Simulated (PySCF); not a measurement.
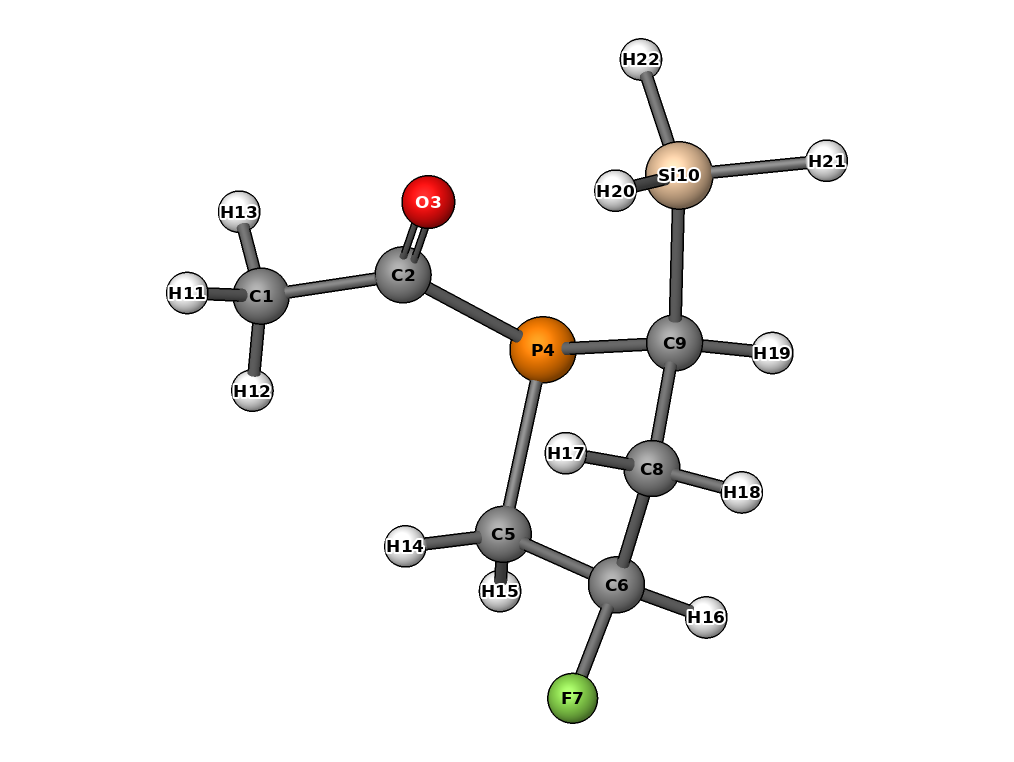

The questions are on isotropic NMR shieldings of the H atoms. Computed geometry: GFN2-xTB optimisation. No frequency run is at hand to confirm it as a minimum. Properties computed with GIAO PBE0/pcSseg-1 NMR shielding, non-relativistic, gas phase (PySCF 2.14.0).

List the isotropic NMR shieldings of the H atoms.

| atom | σ (ppm) |
| --- | --- |
| H11 | 29.46 |
| H12 | 28.87 |
| H13 | 29.39 |
| H14 | 29.69 |
| H15 | 28.92 |
| H16 | 26.68 |
| H17 | 30.20 |
| H18 | 29.41 |
| H19 | 30.57 |
| H20 | 27.09 |
| H21 | 27.54 |
| H22 | 27.63 |

The geometry is semi-empirical. Around P, Si such bond lengths and angles can be off by a tenth of an ångström or more and by several degrees, and values that hang on the shape move with them.

The PBE0/pcSseg-1 NMR shielding run behind this (22 atoms in its input) took 79 s of wall time on one thread (processor not recorded).
